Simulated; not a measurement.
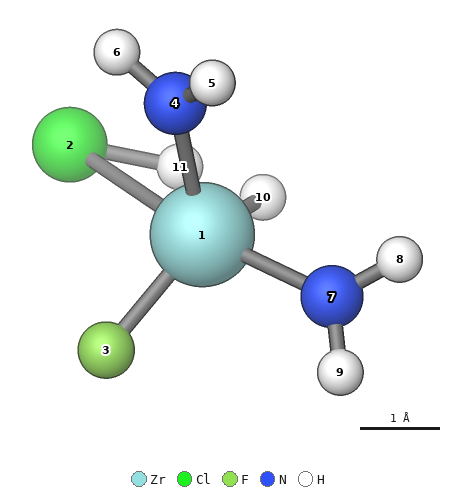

The structure as given in the input (ball-and-stick view, seen at a tilt; atoms are numbered from 1 in the order of the input). Sticks mark near contacts. Bond lengths as drawn: Cl–H 1.44 Å, Cl–Zr 2.89 Å, F–Zr 1.92 Å, H–N 1.01 Å, H–Zr 1.98 Å and N–Zr 2.02 to 2.03 Å.

# Molecular dynamics of ZrN2H6ClF (part 1 of 5)

System: ZrN2H6ClF.
Method: RHF/def2-SVP.

It belongs to a series of runs on one base structure; here: dynamics from the highest image of the converged band. Figures and captions count atoms from 1; the log counts them from 0 in places.

**The program's output**
```
Engine: dft, x86_64-unknown-linux-gnu
Functional definition: HF
  exchange = exact_x
  correlation = 0
1316 factors; integrals over basis functions are off by at most 3.7e-4 eV
mean field evaluation 1: about -19522.3765 eV, gradient 5.7e1 eV
mean field evaluation 2: about -19522.4920 eV, gradient 5.7e1 eV
mean field evaluation 4: about -19529.2459 eV, gradient 3.4e0 eV
mean field evaluation 8: about -19529.3141 eV, gradient 3.4e-1 eV
mean field -19529.31453419 eV, -717.6890716868 hartree, gradient 4.6e-5 eV, S^2 0.000000; 0 other end points of the search recorded, 0 dependent functions left out
the calculation of the forces begins
reference -19529.31453419 eV, -717.6890716868 hartree; 29, 29 occupied and 92, 92 virtual orbitals, 1316 factors
md step     0: t =     0.00 fs  T =   100.0 K  F+E_penalty+E_count = -19529.31453419 eV  E_kin = 0.116334 eV  conserved = -19529.19820020 eV  (37 SCF iters)
these checks for a lower state are left out or cut short: starts, cluster_reference, orbital_swaps, neighbouring_geometries, increment
1316 factors; integrals over basis functions are off by at most 4.0e-4 eV
mean field evaluation 16: about -19529.3088 eV, gradient 9.8e-1 eV
mean field -19529.31082242 eV, -717.6889352818 hartree, gradient 6.8e-6 eV, S^2 0.000000; 0 other end points of the search recorded, 0 dependent functions left out
the calculation of the forces begins
reference -19529.31082242 eV, -717.6889352818 hartree; 29, 29 occupied and 92, 92 virtual orbitals, 1316 factors
md step     1: t =     0.50 fs  T =    96.9 K  F+E_penalty+E_count = -19529.31082242 eV  E_kin = 0.112769 eV  conserved = -19529.19805342 eV  (41 SCF iters)
[... from here on the SCF iterations and repeated set-up lines of each step are left out, up to the last step ...]
md step     2: t =     1.00 fs  T =    89.2 K  F+E_penalty+E_count = -19529.30154033 eV  E_kin = 0.103752 eV  conserved = -19529.19778865 eV  (41 SCF iters)
md step     3: t =     1.50 fs  T =    80.1 K  F+E_penalty+E_count = -19529.29066890 eV  E_kin = 0.093152 eV  conserved = -19529.19751731 eV  (41 SCF iters)
md step     4: t =     2.00 fs  T =    73.1 K  F+E_penalty+E_count = -19529.28237556 eV  E_kin = 0.085046 eV  conserved = -19529.19732983 eV  (41 SCF iters)
md step     5: t =     2.50 fs  T =    70.7 K  F+E_penalty+E_count = -19529.27955991 eV  E_kin = 0.082284 eV  conserved = -19529.19727577 eV  (41 SCF iters)
md step     6: t =     3.00 fs  T =    73.6 K  F+E_penalty+E_count = -19529.28303951 eV  E_kin = 0.085680 eV  conserved = -19529.19735953 eV  (41 SCF iters)
md step     7: t =     3.50 fs  T =    80.7 K  F+E_penalty+E_count = -19529.29147700 eV  E_kin = 0.093936 eV  conserved = -19529.19754072 eV  (41 SCF iters)
md step     8: t =     4.00 fs  T =    89.7 K  F+E_penalty+E_count = -19529.30205048 eV  E_kin = 0.104314 eV  conserved = -19529.19773656 eV  (41 SCF iters)
md step     9: t =     4.50 fs  T =    98.0 K  F+E_penalty+E_count = -19529.31178922 eV  E_kin = 0.113950 eV  conserved = -19529.19783956 eV  (40 SCF iters)
md step    10: t =     5.00 fs  T =   104.4 K  F+E_penalty+E_count = -19529.31926083 eV  E_kin = 0.121500 eV  conserved = -19529.19776065 eV  (40 SCF iters)
md step    11: t =     5.50 fs  T =   110.4 K  F+E_penalty+E_count = -19529.32590269 eV  E_kin = 0.128407 eV  conserved = -19529.19749606 eV  (40 SCF iters)
md step    12: t =     6.00 fs  T =   119.3 K  F+E_penalty+E_count = -19529.33599669 eV  E_kin = 0.138823 eV  conserved = -19529.19717402 eV  (41 SCF iters)
md step    13: t =     6.50 fs  T =   135.5 K  F+E_penalty+E_count = -19529.35466925 eV  E_kin = 0.157655 eV  conserved = -19529.19701475 eV  (41 SCF iters)
md step    14: t =     7.00 fs  T =   161.1 K  F+E_penalty+E_count = -19529.38459961 eV  E_kin = 0.187402 eV  conserved = -19529.19719770 eV  (41 SCF iters)
md step    15: t =     7.50 fs  T =   194.0 K  F+E_penalty+E_count = -19529.42341576 eV  E_kin = 0.225675 eV  conserved = -19529.19774120 eV  (40 SCF iters)
md step    16: t =     8.00 fs  T =   227.8 K  F+E_penalty+E_count = -19529.46353336 eV  E_kin = 0.265033 eV  conserved = -19529.19850021 eV  (40 SCF iters)
md step    17: t =     8.50 fs  T =   253.8 K  F+E_penalty+E_count = -19529.49451136 eV  E_kin = 0.295275 eV  conserved = -19529.19923602 eV  (40 SCF iters)
md step    18: t =     9.00 fs  T =   264.2 K  F+E_penalty+E_count = -19529.50693480 eV  E_kin = 0.307307 eV  conserved = -19529.19962781 eV  (43 SCF iters)
md step    19: t =     9.50 fs  T =   256.3 K  F+E_penalty+E_count = -19529.49743037 eV  E_kin = 0.298154 eV  conserved = -19529.19927642 eV  (40 SCF iters)
md step    20: t =    10.00 fs  T =   237.4 K  F+E_penalty+E_count = -19529.47420264 eV  E_kin = 0.276202 eV  conserved = -19529.19800041 eV  (40 SCF iters)
md step    21: t =    10.50 fs  T =   225.2 K  F+E_penalty+E_count = -19529.45842790 eV  E_kin = 0.261981 eV  conserved = -19529.19644707 eV  (40 SCF iters)
md step    22: t =    11.00 fs  T =   238.7 K  F+E_penalty+E_count = -19529.47371015 eV  E_kin = 0.277726 eV  conserved = -19529.19598384 eV  (41 SCF iters)
md step    23: t =    11.50 fs  T =   283.3 K  F+E_penalty+E_count = -19529.52670652 eV  E_kin = 0.329527 eV  conserved = -19529.19717995 eV  (41 SCF iters)
md step    24: t =    12.00 fs  T =   344.3 K  F+E_penalty+E_count = -19529.59953887 eV  E_kin = 0.400551 eV  conserved = -19529.19898818 eV  (41 SCF iters)
md step    25: t =    12.50 fs  T =   399.1 K  F+E_penalty+E_count = -19529.66443110 eV  E_kin = 0.464334 eV  conserved = -19529.20009725 eV  (41 SCF iters)
md step    26: t =    13.00 fs  T =   432.3 K  F+E_penalty+E_count = -19529.70299969 eV  E_kin = 0.502860 eV  conserved = -19529.20013978 eV  (41 SCF iters)
md step    27: t =    13.50 fs  T =   441.4 K  F+E_penalty+E_count = -19529.71296517 eV  E_kin = 0.513530 eV  conserved = -19529.19943516 eV  (41 SCF iters)
md step    28: t =    14.00 fs  T =   434.9 K  F+E_penalty+E_count = -19529.70427568 eV  E_kin = 0.505881 eV  conserved = -19529.19839427 eV  (41 SCF iters)
md step    29: t =    14.50 fs  T =   425.9 K  F+E_penalty+E_count = -19529.69283324 eV  E_kin = 0.495491 eV  conserved = -19529.19734201 eV  (41 SCF iters)
md step    30: t =    15.00 fs  T =   428.5 K  F+E_penalty+E_count = -19529.69503228 eV  E_kin = 0.498456 eV  conserved = -19529.19657596 eV  (41 SCF iters)
md step    31: t =    15.50 fs  T =   452.5 K  F+E_penalty+E_count = -19529.72278870 eV  E_kin = 0.526415 eV  conserved = -19529.19637399 eV  (41 SCF iters)
md step    32: t =    16.00 fs  T =   500.5 K  F+E_penalty+E_count = -19529.77915104 eV  E_kin = 0.582245 eV  conserved = -19529.19690577 eV  (41 SCF iters)
md step    33: t =    16.50 fs  T =   565.3 K  F+E_penalty+E_count = -19529.85579044 eV  E_kin = 0.657632 eV  conserved = -19529.19815876 eV  (41 SCF iters)
md step    34: t =    17.00 fs  T =   630.7 K  F+E_penalty+E_count = -19529.93356614 eV  E_kin = 0.733691 eV  conserved = -19529.19987532 eV  (40 SCF iters)
md step    35: t =    17.50 fs  T =   675.6 K  F+E_penalty+E_count = -19529.98729942 eV  E_kin = 0.785934 eV  conserved = -19529.20136556 eV  (40 SCF iters)
md step    36: t =    18.00 fs  T =   684.2 K  F+E_penalty+E_count = -19529.99728024 eV  E_kin = 0.795919 eV  conserved = -19529.20136150 eV  (40 SCF iters)
md step    37: t =    18.50 fs  T =   661.1 K  F+E_penalty+E_count = -19529.96797236 eV  E_kin = 0.769060 eV  conserved = -19529.19891229 eV  (40 SCF iters)
md step    38: t =    19.00 fs  T =   638.7 K  F+E_penalty+E_count = -19529.93873992 eV  E_kin = 0.743065 eV  conserved = -19529.19567486 eV  (41 SCF iters)
md step    39: t =    19.50 fs  T =   654.5 K  F+E_penalty+E_count = -19529.95687617 eV  E_kin = 0.761454 eV  conserved = -19529.19542255 eV  (41 SCF iters)
md step    40: t =    20.00 fs  T =   711.3 K  F+E_penalty+E_count = -19530.02590180 eV  E_kin = 0.827431 eV  conserved = -19529.19847075 eV  (43 SCF iters)
md step    41: t =    20.50 fs  T =   773.9 K  F+E_penalty+E_count = -19530.10153017 eV  E_kin = 0.900367 eV  conserved = -19529.20116337 eV  (41 SCF iters)
md step    42: t =    21.00 fs  T =   808.0 K  F+E_penalty+E_count = -19530.14151231 eV  E_kin = 0.940011 eV  conserved = -19529.20150094 eV  (41 SCF iters)
md step    43: t =    21.50 fs  T =   805.3 K  F+E_penalty+E_count = -19530.13703994 eV  E_kin = 0.936786 eV  conserved = -19529.20025395 eV  (41 SCF iters)
md step    44: t =    22.00 fs  T =   778.9 K  F+E_penalty+E_count = -19530.10481998 eV  E_kin = 0.906164 eV  conserved = -19529.19865578 eV  (41 SCF iters)
md step    45: t =    22.50 fs  T =   749.3 K  F+E_penalty+E_count = -19530.06902372 eV  E_kin = 0.871687 eV  conserved = -19529.19733648 eV  (41 SCF iters)
md step    46: t =    23.00 fs  T =   734.1 K  F+E_penalty+E_count = -19530.05051210 eV  E_kin = 0.853989 eV  conserved = -19529.19652290 eV  (41 SCF iters)
md step    47: t =    23.50 fs  T =   744.2 K  F+E_penalty+E_count = -19530.06221370 eV  E_kin = 0.865813 eV  conserved = -19529.19640021 eV  (41 SCF iters)
md step    48: t =    24.00 fs  T =   781.0 K  F+E_penalty+E_count = -19530.10579820 eV  E_kin = 0.908599 eV  conserved = -19529.19719916 eV  (41 SCF iters)
md step    49: t =    24.50 fs  T =   833.3 K  F+E_penalty+E_count = -19530.16843538 eV  E_kin = 0.969468 eV  conserved = -19529.19896779 eV  (41 SCF iters)
md step    50: t =    25.00 fs  T =   878.5 K  F+E_penalty+E_count = -19530.22310913 eV  E_kin = 1.021982 eV  conserved = -19529.20112748 eV  (41 SCF iters)
md step    51: t =    25.50 fs  T =   891.2 K  F+E_penalty+E_count = -19530.23891835 eV  E_kin = 1.036796 eV  conserved = -19529.20212228 eV  (40 SCF iters)
md step    52: t =    26.00 fs  T =   863.8 K  F+E_penalty+E_count = -19530.20504258 eV  E_kin = 1.004847 eV  conserved = -19529.20019512 eV  (41 SCF iters)
md step    53: t =    26.50 fs  T =   823.1 K  F+E_penalty+E_count = -19530.15385214 eV  E_kin = 0.957577 eV  conserved = -19529.19627487 eV  (41 SCF iters)
md step    54: t =    27.00 fs  T =   814.7 K  F+E_penalty+E_count = -19530.14275710 eV  E_kin = 0.947764 eV  conserved = -19529.19499334 eV  (40 SCF iters)
md step    55: t =    27.50 fs  T =   852.7 K  F+E_penalty+E_count = -19530.18995942 eV  E_kin = 0.991964 eV  conserved = -19529.19799566 eV  (41 SCF iters)
md step    56: t =    28.00 fs  T =   904.0 K  F+E_penalty+E_count = -19530.25270870 eV  E_kin = 1.051602 eV  conserved = -19529.20110657 eV  (41 SCF iters)
md step    57: t =    28.50 fs  T =   929.7 K  F+E_penalty+E_count = -19530.28295938 eV  E_kin = 1.081515 eV  conserved = -19529.20144389 eV  (41 SCF iters)
md step    58: t =    29.00 fs  T =   920.8 K  F+E_penalty+E_count = -19530.27113380 eV  E_kin = 1.071246 eV  conserved = -19529.19988735 eV  (41 SCF iters)
md step    59: t =    29.50 fs  T =   893.7 K  F+E_penalty+E_count = -19530.23781606 eV  E_kin = 1.039711 eV  conserved = -19529.19810487 eV  (42 SCF iters)
md step    60: t =    30.00 fs  T =   870.5 K  F+E_penalty+E_count = -19530.20957623 eV  E_kin = 1.012646 eV  conserved = -19529.19693063 eV  (41 SCF iters)
md step    61: t =    30.50 fs  T =   866.7 K  F+E_penalty+E_count = -19530.20481910 eV  E_kin = 1.008272 eV  conserved = -19529.19654689 eV  (46 SCF iters)
md step    62: t =    31.00 fs  T =   888.0 K  F+E_penalty+E_count = -19530.22989010 eV  E_kin = 1.032999 eV  conserved = -19529.19689068 eV  (42 SCF iters)
md step    63: t =    31.50 fs  T =   929.6 K  F+E_penalty+E_count = -19530.27938993 eV  E_kin = 1.081464 eV  conserved = -19529.19792581 eV  (42 SCF iters)
md step    64: t =    32.00 fs  T =   977.7 K  F+E_penalty+E_count = -19530.33698567 eV  E_kin = 1.137415 eV  conserved = -19529.19957113 eV  (41 SCF iters)
md step    65: t =    32.50 fs  T =  1011.4 K  F+E_penalty+E_count = -19530.37782989 eV  E_kin = 1.176551 eV  conserved = -19529.20127905 eV  (41 SCF iters)
md step    66: t =    33.00 fs  T =  1011.8 K  F+E_penalty+E_count = -19530.37861640 eV  E_kin = 1.177044 eV  conserved = -19529.20157254 eV  (41 SCF iters)
md step    67: t =    33.50 fs  T =   980.8 K  F+E_penalty+E_count = -19530.33997455 eV  E_kin = 1.140976 eV  conserved = -19529.19899812 eV  (41 SCF iters)
md step    68: t =    34.00 fs  T =   952.8 K  F+E_penalty+E_count = -19530.30377172 eV  E_kin = 1.108387 eV  conserved = -19529.19538456 eV  (42 SCF iters)
md step    69: t =    34.50 fs  T =   968.7 K  F+E_penalty+E_count = -19530.32239519 eV  E_kin = 1.126886 eV  conserved = -19529.19550911 eV  (42 SCF iters)
md step    70: t =    35.00 fs  T =  1026.7 K  F+E_penalty+E_count = -19530.39375743 eV  E_kin = 1.194390 eV  conserved = -19529.19936719 eV  (41 SCF iters)
md step    71: t =    35.50 fs  T =  1082.7 K  F+E_penalty+E_count = -19530.46159717 eV  E_kin = 1.259546 eV  conserved = -19529.20205155 eV  (41 SCF iters)
md step    72: t =    36.00 fs  T =  1101.0 K  F+E_penalty+E_count = -19530.48240917 eV  E_kin = 1.280824 eV  conserved = -19529.20158537 eV  (42 SCF iters)
md step    73: t =    36.50 fs  T =  1082.0 K  F+E_penalty+E_count = -19530.45818817 eV  E_kin = 1.258697 eV  conserved = -19529.19949158 eV  (41 SCF iters)
md step    74: t =    37.00 fs  T =  1049.3 K  F+E_penalty+E_count = -19530.41813878 eV  E_kin = 1.220664 eV  conserved = -19529.19747454 eV  (42 SCF iters)
md step    75: t =    37.50 fs  T =  1028.6 K  F+E_penalty+E_count = -19530.39286125 eV  E_kin = 1.196567 eV  conserved = -19529.19629415 eV  (42 SCF iters)
md step    76: t =    38.00 fs  T =  1035.7 K  F+E_penalty+E_count = -19530.40101329 eV  E_kin = 1.204902 eV  conserved = -19529.19611164 eV  (43 SCF iters)
md step    77: t =    38.50 fs  T =  1073.4 K  F+E_penalty+E_count = -19530.44559377 eV  E_kin = 1.248695 eV  conserved = -19529.19689914 eV  (43 SCF iters)
md step    78: t =    39.00 fs  T =  1130.8 K  F+E_penalty+E_count = -19530.51409035 eV  E_kin = 1.315536 eV  conserved = -19529.19855435 eV  (42 SCF iters)
md step    79: t =    39.50 fs  T =  1186.3 K  F+E_penalty+E_count = -19530.58072316 eV  E_kin = 1.380013 eV  conserved = -19529.20071030 eV  (42 SCF iters)
md step    80: t =    40.00 fs  T =  1213.1 K  F+E_penalty+E_count = -19530.61359973 eV  E_kin = 1.411296 eV  conserved = -19529.20230414 eV  (41 SCF iters)
md step    81: t =    40.50 fs  T =  1195.6 K  F+E_penalty+E_count = -19530.59242368 eV  E_kin = 1.390916 eV  conserved = -19529.20150796 eV  (42 SCF iters)
md step    82: t =    41.00 fs  T =  1149.4 K  F+E_penalty+E_count = -19530.53474379 eV  E_kin = 1.337091 eV  conserved = -19529.19765288 eV  (41 SCF iters)
md step    83: t =    41.50 fs  T =  1122.6 K  F+E_penalty+E_count = -19530.50028331 eV  E_kin = 1.305910 eV  conserved = -19529.19437339 eV  (42 SCF iters)
md step    84: t =    42.00 fs  T =  1151.9 K  F+E_penalty+E_count = -19530.53619888 eV  E_kin = 1.340084 eV  conserved = -19529.19611487 eV  (46 SCF iters)
md step    85: t =    42.50 fs  T =  1218.2 K  F+E_penalty+E_count = -19530.61762799 eV  E_kin = 1.417140 eV  conserved = -19529.20048776 eV  (42 SCF iters)
md step    86: t =    43.00 fs  T =  1269.4 K  F+E_penalty+E_count = -19530.67925714 eV  E_kin = 1.476729 eV  conserved = -19529.20252779 eV  (42 SCF iters)
md step    87: t =    43.50 fs  T =  1275.7 K  F+E_penalty+E_count = -19530.68554718 eV  E_kin = 1.484023 eV  conserved = -19529.20152411 eV  (42 SCF iters)
md step    88: t =    44.00 fs  T =  1244.2 K  F+E_penalty+E_count = -19530.64677810 eV  E_kin = 1.447461 eV  conserved = -19529.19931752 eV  (42 SCF iters)
md step    89: t =    44.50 fs  T =  1201.1 K  F+E_penalty+E_count = -19530.59461872 eV  E_kin = 1.397247 eV  conserved = -19529.19737159 eV  (42 SCF iters)
md step    90: t =    45.00 fs  T =  1171.4 K  F+E_penalty+E_count = -19530.55900739 eV  E_kin = 1.362734 eV  conserved = -19529.19627300 eV  (41 SCF iters)
md step    91: t =    45.50 fs  T =  1170.1 K  F+E_penalty+E_count = -19530.55740876 eV  E_kin = 1.361240 eV  conserved = -19529.19616846 eV  (42 SCF iters)
md step    92: t =    46.00 fs  T =  1198.6 K  F+E_penalty+E_count = -19530.59151471 eV  E_kin = 1.394429 eV  conserved = -19529.19708539 eV  (41 SCF iters)
md step    93: t =    46.50 fs  T =  1244.5 K  F+E_penalty+E_count = -19530.64676533 eV  E_kin = 1.447824 eV  conserved = -19529.19894085 eV  (41 SCF iters)
md step    94: t =    47.00 fs  T =  1283.7 K  F+E_penalty+E_count = -19530.69459364 eV  E_kin = 1.493374 eV  conserved = -19529.20121922 eV  (41 SCF iters)
md step    95: t =    47.50 fs  T =  1289.1 K  F+E_penalty+E_count = -19530.70210839 eV  E_kin = 1.499621 eV  conserved = -19529.20248694 eV  (41 SCF iters)
md step    96: t =    48.00 fs  T =  1250.0 K  F+E_penalty+E_count = -19530.65492521 eV  E_kin = 1.454123 eV  conserved = -19529.20080219 eV  (42 SCF iters)
md step    97: t =    48.50 fs  T =  1192.0 K  F+E_penalty+E_count = -19530.58330355 eV  E_kin = 1.386671 eV  conserved = -19529.19663238 eV  (42 SCF iters)
md step    98: t =    49.00 fs  T =  1164.6 K  F+E_penalty+E_count = -19530.54965243 eV  E_kin = 1.354866 eV  conserved = -19529.19478650 eV  (42 SCF iters)
md step    99: t =    49.50 fs  T =  1188.5 K  F+E_penalty+E_count = -19530.58042323 eV  E_kin = 1.382652 eV  conserved = -19529.19777141 eV  (42 SCF iters)
md step   100: t =    50.00 fs  T =  1230.6 K  F+E_penalty+E_count = -19530.63293191 eV  E_kin = 1.431598 eV  conserved = -19529.20133414 eV  (41 SCF iters)
md step   101: t =    50.50 fs  T =  1246.4 K  F+E_penalty+E_count = -19530.65193159 eV  E_kin = 1.449947 eV  conserved = -19529.20198463 eV  (41 SCF iters)
md step   102: t =    51.00 fs  T =  1222.0 K  F+E_penalty+E_count = -19530.62210982 eV  E_kin = 1.421642 eV  conserved = -19529.20046739 eV  (41 SCF iters)
md step   103: t =    51.50 fs  T =  1172.6 K  F+E_penalty+E_count = -19530.56268118 eV  E_kin = 1.364137 eV  conserved = -19529.19854444 eV  (41 SCF iters)
md step   104: t =    52.00 fs  T =  1121.7 K  F+E_penalty+E_count = -19530.50207016 eV  E_kin = 1.304940 eV  conserved = -19529.19712987 eV  (41 SCF iters)
md step   105: t =    52.50 fs  T =  1088.1 K  F+E_penalty+E_count = -19530.46237069 eV  E_kin = 1.265888 eV  conserved = -19529.19648316 eV  (41 SCF iters)
md step   106: t =    53.00 fs  T =  1080.7 K  F+E_penalty+E_count = -19530.45385314 eV  E_kin = 1.257164 eV  conserved = -19529.19668870 eV  (42 SCF iters)
md step   107: t =    53.50 fs  T =  1096.2 K  F+E_penalty+E_count = -19530.47310961 eV  E_kin = 1.275301 eV  conserved = -19529.19780871 eV  (44 SCF iters)
md step   108: t =    54.00 fs  T =  1119.9 K  F+E_penalty+E_count = -19530.50248404 eV  E_kin = 1.302771 eV  conserved = -19529.19971276 eV  (41 SCF iters)
md step   109: t =    54.50 fs  T =  1127.6 K  F+E_penalty+E_count = -19530.51337918 eV  E_kin = 1.311747 eV  conserved = -19529.20163215 eV  (41 SCF iters)
md step   110: t =    55.00 fs  T =  1098.5 K  F+E_penalty+E_count = -19530.47972485 eV  E_kin = 1.277897 eV  conserved = -19529.20182754 eV  (41 SCF iters)
md step   111: t =    55.50 fs  T =  1036.0 K  F+E_penalty+E_count = -19530.40408492 eV  E_kin = 1.205216 eV  conserved = -19529.19886898 eV  (41 SCF iters)
md step   112: t =    56.00 fs  T =   979.1 K  F+E_penalty+E_count = -19530.33412393 eV  E_kin = 1.139029 eV  conserved = -19529.19509475 eV  (41 SCF iters)
md step   113: t =    56.50 fs  T =   970.6 K  F+E_penalty+E_count = -19530.32463697 eV  E_kin = 1.129092 eV  conserved = -19529.19554462 eV  (43 SCF iters)
md step   114: t =    57.00 fs  T =  1005.3 K  F+E_penalty+E_count = -19530.36918494 eV  E_kin = 1.169537 eV  conserved = -19529.19964828 eV  (41 SCF iters)
md step   115: t =    57.50 fs  T =  1036.2 K  F+E_penalty+E_count = -19530.40768757 eV  E_kin = 1.205484 eV  conserved = -19529.20220352 eV  (41 SCF iters)
md step   116: t =    58.00 fs  T =  1028.5 K  F+E_penalty+E_count = -19530.39794742 eV  E_kin = 1.196439 eV  conserved = -19529.20150891 eV  (41 SCF iters)
md step   117: t =    58.50 fs  T =   985.0 K  F+E_penalty+E_count = -19530.34518397 eV  E_kin = 1.145891 eV  conserved = -19529.19929287 eV  (42 SCF iters)
md step   118: t =    59.00 fs  T =   931.1 K  F+E_penalty+E_count = -19530.28048341 eV  E_kin = 1.083189 eV  conserved = -19529.19729478 eV  (41 SCF iters)
md step   119: t =    59.50 fs  T =   892.2 K  F+E_penalty+E_count = -19530.23421215 eV  E_kin = 1.037986 eV  conserved = -19529.19622599 eV  (41 SCF iters)
md step   120: t =    60.00 fs  T =   883.0 K  F+E_penalty+E_count = -19530.22334264 eV  E_kin = 1.027185 eV  conserved = -19529.19615814 eV  (42 SCF iters)
```

Time and hardware: the run behind this (11 atoms in its input) needed 9.5 min on 2 threads of Intel Xeon Platinum 8488C (Sapphire Rapids), with a peak memory of 0.29 GiB. The command was `dft run input.yaml --threads 2 --pin off --max-ram 3072MiB --backend cpu --events-out ev --progress --plain --runs-dir out`. The host was shared, and the program was a development build.
